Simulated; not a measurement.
## From LDA to G0W0: LaBiS2O (P4/nmm)

Aim: the quasiparticle gap of LaBiS2O (P4/nmm), starting from LDA.

Calculated with an electronic-structure code; LDA, then G0W0 on it, plane waves, PAW.

## 1. The starting structure

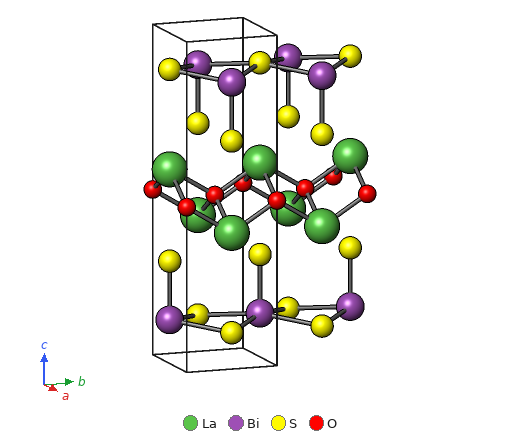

Start, viewed slightly off an axis; lanthanum green, bismuth purple, sulfur yellow, oxygen red. 1×2×1 cells are drawn. Some periodic images of atoms are drawn too.

The cell and positions are those that the Materials Project relaxed with its own functionals (PBE, PBE+U or r2SCAN), kept fixed. At the settings of the band run the largest force is still 0.35 eV/Å. Spin-orbit coupling is left out unless a step names it. The default PAW set here is soft_2. Its files were made with PBE.

## 2. Bands along the symmetry lines

Levels along a band path and on the mesh show where this functional puts the band edges.

This step: DFT, LDA, plane waves, PAW.

File input.yaml:

```yaml
crystal:
  lattice:
    - [4.055497, 0.0, 0.0]
    - [0.0, 4.055497, 0.0]
    - [0.0, 0.0, 14.173265]
  atoms:
    - { symbol: La, position: [0.5, 0.0, 0.587742] }
    - { symbol: La, position: [0.0, 0.5, 0.412258] }
    - { symbol: Bi, position: [0.0, 0.5, 0.867775] }
    - { symbol: Bi, position: [0.5, 0.0, 0.132225] }
    - { symbol: S, position: [0.5, 0.0, 0.89002] }
    - { symbol: S, position: [0.0, 0.5, 0.10998] }
    - { symbol: S, position: [0.0, 0.5, 0.690201] }
    - { symbol: S, position: [0.5, 0.0, 0.309799] }
    - { symbol: O, position: [0.0, 0.0, 0.5] }
    - { symbol: O, position: [0.5, 0.5, 0.5] }
kpoints:
  mp_grid: { grid: [6, 6, 2] }
  band_path:
    path:
      - [[0.0, 0.0, 0.0], [0.0, 0.5, 0.0], [0.5, 0.5, 0.0], [0.0, 0.0, 0.0], [0.0, 0.0, 0.5], [0.0, 0.5, 0.5], [0.5, 0.5, 0.5], [0.0, 0.0, 0.5]]
      - [[0.0, 0.5, 0.0], [0.0, 0.5, 0.5]]
      - [[0.5, 0.5, 0.0], [0.5, 0.5, 0.5]]
    npoints: 10
hamiltonian:
  xc: lda
scf:
  occupations: { method: fermi_dirac, width: 0.02 }
  n_extra_bands: 7
output:
  eigenvalues: true
  forces: true
  stress: true
  write_density: true
  write_potential: true
  elf: true
  volumetric_format: npy
```

Command:

```console
dft run input.yaml --threads 3 --pin off --max-ram 92160MiB --backend cuda --events-out ev --progress --plain --runs-dir out --devices 1 --max-vram 13GiB
```

Numbers of over 12 decimals in the logs are rounded to 6 here.

The program printed:

```text
scf.n_extra_bands = 7 over 44 filled bands (N_el = 88.0): the run solves 51 bands
GPUs: using 1 of 1 available (devices: 1).
Engine: dft, x86_64-unknown-linux-gnu
Pseudopotentials: kind: paw
Pseudopotential: La, paw, valence charge 11, recommended cutoff 420 eV (normal), La.paw
Pseudopotential: Bi, paw, valence charge 15, recommended cutoff 420 eV (normal), Bi.paw
Pseudopotential: S, paw, valence charge 6, recommended cutoff 420 eV (normal), S.paw
Pseudopotential: O, paw, valence charge 6, recommended cutoff 420 eV (normal), O.paw
Functional definition: SPW92
  exchange = slater_x
  correlation = pw_c
device memory: the entry about to start is reckoned to put 3.2 GiB on a device that reports 42.8 GiB free (of which the cap on the GPU budget leaves the run 13.0 GiB)
GPU FFT provider: cuFFT
GPU libraries: cuBLAS 13.8.2, cuFFT 12.4.0, cuSOLVER 12.3.4
Crystal: 10 atoms, lattice volume = 233.108 Å³
Basis set: ecut = 420 eV, 4575 PW (Γ)
Bands: 51, of which v1, the nominal top of the filled ones, is band 44 counted from 1 (43 counted from 0)
Symmetry: 16 space group operations
Space group: P4/nmm (ITA 129), of the structure as read, at distance tolerance 6.2e-5 Å
k-points: 20 of 72
Non-local potential: La, projectors of the file, l = 0: 3, l = 1: 2, l = 2: 2, l = 3: 3
Non-local potential: Bi, projectors of the file, l = 0: 2, l = 1: 2, l = 2: 2, l = 3: 2
Non-local potential: S, projectors of the file, l = 0: 2, l = 1: 2, l = 2: 2
Non-local potential: O, projectors of the file, l = 0: 2, l = 1: 2, l = 2: 1
PAW form: soft (Blöchl's): semilocal exchange-correlation on the pseudo side does not see the compensation charge
PAW frozen core: La, regenerated for the run's functional, and the local potential with it (the file was generated under x = pbe(κ = 0.804, μ = 0.219515), c = pbe(β = 0.066725))
PAW frozen core: Bi, regenerated for the run's functional, and the local potential with it (the file was generated under x = pbe(κ = 0.804, μ = 0.219515), c = pbe(β = 0.066725))
PAW frozen core: S, regenerated for the run's functional, and the local potential with it (the file was generated under x = pbe(κ = 0.804, μ = 0.219515), c = pbe(β = 0.066725))
PAW frozen core: O, regenerated for the run's functional, and the local potential with it (the file was generated under x = pbe(κ = 0.804, μ = 0.219515), c = pbe(β = 0.066725))
PAW one-centre angular grid: La, 590 points (default); XC on 64 Gauss nodes
PAW one-centre angular grid: Bi, 590 points (default); XC on 64 Gauss nodes
PAW one-centre angular grid: S, 110 points (default); XC on 64 Gauss nodes
PAW one-centre angular grid: O, 110 points (default); XC on 64 Gauss nodes
Initial density: superposition of atomic densities (neutral atoms: chi_scale 0, normalization atom), corrected by the library's trained network
Initial wavefunctions: pseudopotential atomic-orbital guess
GPU buffer pool allocated for 86400 grid points (all kernels)
GPU transforms: local potential and band sums: pruned to the plane-wave sphere, on 27×27×96
Functional: x = slater, c = lda
SCF iter   1: F=—  HF=-40925.444373 eV  |F-HF|=—  |Δ(HF+E_count)|=         —  Δρ=9.46e-3  dr2=2.82e-1  ethr=1.77e-3  ⟨swp⟩=10.4  Hψ=4977  notcnv=0
preconditioner: auto → Resta (q_TF=auto, 2.319 Å⁻¹)  ε∞=4.9  [insulator: Δε(μ)=0.642 eV  Ē_g=9.910 eV  σ=0.020 eV  W_gap=1.00  n_scr=50 (ndim 8)  ℏωp=19.5 eV  f_vac=0.003  D(μ)=0.00/eV (n_scr^D=0)  ε∞_Penn≈4.9]
SCF iter   2: F=—  HF=-40925.398692 eV  |F-HF|=—  |Δ(HF+E_count)|=   4.57e-2  Δρ=4.64e-3  dr2=4.82e-2  ethr=3.21e-4  ⟨swp⟩=4.8  Hψ=2160  notcnv=0
SCF iter   3: F=—  HF=-40925.390252 eV  |F-HF|=—  |Δ(HF+E_count)|=   8.44e-3  Δρ=1.89e-3  dr2=7.21e-3  ethr=5.48e-5  ⟨swp⟩=4.6  Hψ=2178  notcnv=0  defer=1
SCF iter   4: F=—  HF=-40925.388779 eV  |F-HF|=—  |Δ(HF+E_count)|=   1.47e-3  Δρ=5.95e-4  dr2=1.06e-3  ethr=8.20e-6  ⟨swp⟩=4.6  Hψ=1837  notcnv=0  defer=1
SCF iter   5: F=—  HF=-40925.388597 eV  |F-HF|=—  |Δ(HF+E_count)|=   1.82e-4  Δρ=1.64e-4  dr2=9.28e-5  ethr=1.20e-6  ⟨swp⟩=2.0  Hψ=1356  notcnv=0
SCF iter   6: F=—  HF=-40925.388850 eV  |F-HF|=—  |Δ(HF+E_count)|=   2.53e-4  Δρ=4.84e-5  dr2=5.80e-6  ethr=1.05e-7  ⟨swp⟩=2.0  Hψ=1323  notcnv=0
SCF iter   7: F=—  HF=-40925.388851 eV  |F-HF|=—  |Δ(HF+E_count)|=   1.58e-6  Δρ=8.70e-6  dr2=2.89e-7  ethr=6.59e-9  ⟨swp⟩=2.0  Hψ=1826  notcnv=0
SCF iter   8: F=-40925.388851 eV  HF=-40925.388851 eV  |F-HF|=1.04e-8  |Δ(HF+E_count)|=   4.59e-8  Δρ=2.30e-6  dr2=2.40e-8  ethr=1.14e-10  ⟨swp⟩=16.1  Hψ=9262  notcnv=0
SCF 1 converged in 8 iterations: F = -40925.388851 eV  dr2 = 2.40e-8
  greatest PAW one-centre occupation: 0.990 electrons in one spin orbital (limit 2), on the Bi atom at site 3 (counted from 0), in its partial waves of l = 2
device memory: the entry about to start is reckoned to put 3.4 GiB on a device that reports 42.8 GiB free (of which the cap on the GPU budget leaves the run 13.0 GiB)
NSCF: frozen V_eff on 93 k-points
SCF converged after 8 iterations
Free energy (F): -40925.388851 eV
Harris-Foulkes:  -40925.388851 eV  (|F-HF|=1.04e-8)
Internal energy: -40925.388851 eV  (E = F + TS)
E sigma→0 (E₀):  -40925.388851 eV
Fermi energy:    7.821822 eV
--- Per-component energies (eV) ---
  E_band       = -348.795391
  E_kinetic    = 1760.426556
  E_local      = -5673.885102  (includes V_loc(G=0)·N_el)
  E_nonlocal   = 1549.741134
  E_hartree    = 1973.381440
  E_xc         = -1108.220175
  E_vxc        = -1121.895542  (∫ρ·V_xc dr)
  E_paw        = -33763.847782  (= ΣΔE_a)
  E_vpaw       = -809.957206  (= ΣTr[D̂ρ^β])
  E_aug_tail   = 0.003897  (compensation charges beyond the density's cutoff)
  E_ewald      = -5664.431115
  E_core_change = 1.442296  (= ΣΔE_core)
  E_smearing   = -0.000000  (= −TS)
  E_closure    = 0.000000  (closes the sum)
  Σ components = -40925.388851   (vs F -40925.388851, Δ=0.00e0)
--- Forces (eV/Å), atoms counted from 1 ---
  atom   1  La     0.00000000     0.00000000    -0.35162551
  atom   2  La     0.00000000     0.00000000     0.35162551
  atom   3  Bi     0.00000000     0.00000000    -0.17354463
  atom   4  Bi     0.00000000     0.00000000     0.17354463
  atom   5  S      0.00000000     0.00000000     0.07165176
  atom   6  S      0.00000000     0.00000000    -0.07165176
  atom   7  S      0.00000000     0.00000000     0.04921421
  atom   8  S      0.00000000     0.00000000    -0.04921421
  atom   9  O      0.00000000    -0.00000000    -0.00000000
  atom  10  O      0.00000000    -0.00000000     0.00000000
  max |Σ_I F_I| component: 2.78e-17 eV/Å
--- Stress (GPa, compression-positive) ---
       -5.103185       0.000000       0.000000
        0.000000      -5.103185       0.000000
        0.000000       0.000000      -4.470190
  P = ⅓ Tr σ = -4.8922 GPa (-48.922 kbar)
--- Band table (eV; the first three rows and the last of 20) ---
  k-point 0: bands = [... 40 lower, 7.0496, 7.0496, 7.4056, 7.4056, 10.7678, 11.0431, 11.0846, 11.2398, ... 3 higher]
  k-point 1: bands = [... 40 lower, 7.0666, 7.0749, 7.3941, 7.3941, 10.7765, 10.8709, 10.9288, 11.2211, ... 3 higher]
  k-point 2: bands = [... 40 lower, 6.9440, 6.9514, 7.1886, 7.3198, 10.5225, 10.9062, 11.0283, 11.0610, ... 3 higher]
  k-point 19: bands = [... 40 lower, 6.2513, 6.2513, 6.5519, 6.5519, 10.9823, 10.9823, 11.6099, 11.6099, ... 3 higher]
```

It took 6.4 s on 1 × NVIDIA H100 80GB HBM3 (shared by 6 runs) with 3 threads of AMD EPYC 7R13 (Zen 3), shared host; peak memory 1.1 GiB; 9.3 s of CPU time.

This step gave:

```yaml
pressure: -4.892 GPa
filled_bands: 44
gap: 0.8266 eV
valence_top_at: Γ
conduction_bottom_at: X
least_direct_gap: 0.8286 eV
```

Over mesh and path the gap is 0.827 eV, from k = Γ to k = (0.000, 0.500, 0.000). The least direct gap found is 0.829 eV, at k = (0.000, 0.500, 0.000). The pressure in this cell is -5 GPa; the cell is kept.

The electronic bands at the labelled points (eV, zero at the top of the highest nominally filled band):

```
    point  band 41  band 42  band 43  band 44  band 45  band 46  band 47  band 48
        Γ    -0.36    -0.36     0.00     0.00     3.36     3.64     3.68     3.83
        X    -0.66    -0.66     0.00     0.00     0.83     0.83     1.45     1.45
        M    -1.15    -1.15    -0.76    -0.76     3.61     3.61     4.17     4.17
        Γ    -0.36    -0.36     0.00     0.00     3.36     3.64     3.68     3.83
        Z    -0.34    -0.33    -0.01    -0.01     3.37     3.47     3.52     3.82
        R    -0.68    -0.68    -0.01    -0.01     0.83     0.83     1.45     1.45
        A    -1.15    -1.15    -0.85    -0.85     3.58     3.58     4.20     4.20
        Z    -0.34    -0.33    -0.01    -0.01     3.37     3.47     3.52     3.82
jump to X    -0.66    -0.66     0.00     0.00     0.83     0.83     1.45     1.45
        R    -0.68    -0.68    -0.01    -0.01     0.83     0.83     1.45     1.45
jump to M    -1.15    -1.15    -0.76    -0.76     3.61     3.61     4.17     4.17
        A    -1.15    -1.15    -0.85    -0.85     3.58     3.58     4.20     4.20
```

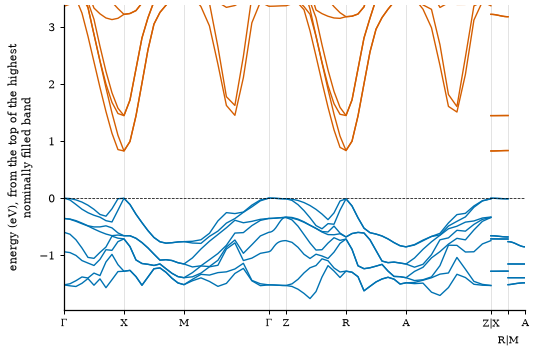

Electronic bands along the path; lines of filled and empty bands in two colours.

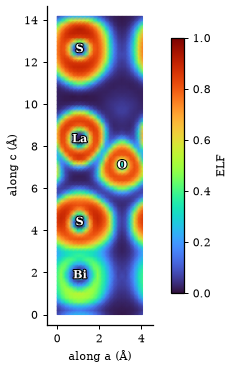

ELF in the ac plane at fractional y = 0.000, with atoms of La and Bi and S and O within 0.2 Å of it. It is the smooth field of the valence electrons, not physical close to the nuclei. The map starts off the cell's origin, so that atoms lie inside it.

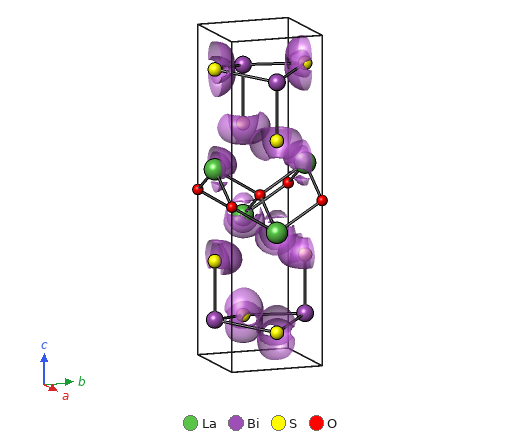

Surface of ELF = 0.83.

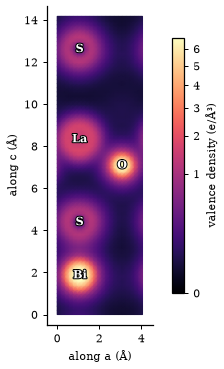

Valence density in the ac plane at fractional y = 0.000, with atoms of La and Bi and S and O within 0.2 Å of it. It is the smooth field of the valence electrons, not physical close to the nuclei. The map starts off the cell's origin, so that atoms lie inside it. The colour scale is stretched toward low values.

[end of part 1 of 2]

[Paths, hosts, dates, memory and timing lines, banners, echoed tables and standing remarks are left out of the program output.]

[Logs are printed without paths, hosts, clocks, repeated set-up lines and the standing remarks that a program may print on its own settings, such as how far it seeks lower states.]

[Runs of the session that timed out or met a known fault of the program may be left out.]

[Cells called generated may have been cut or substituted from an entry of the Crystallography Open Database or the Materials Project.]

[Hosts, paths, dates, database ids (printed as entryN), source tags and the programs' standing remarks are cut or masked in the printed files.]

[Where an RPA ε∞ is given, it is that of the G0W0 mesh and is not shown converged in it. Names of k-points follow the symmetry that the program found, which can be lower than the space group named. Band edges on a path are those of the sampled points; other points can move an edge, and change direct to indirect where valleys lie close.]

[Hybrid gaps are those of their k-mesh and are not shown converged in it.]
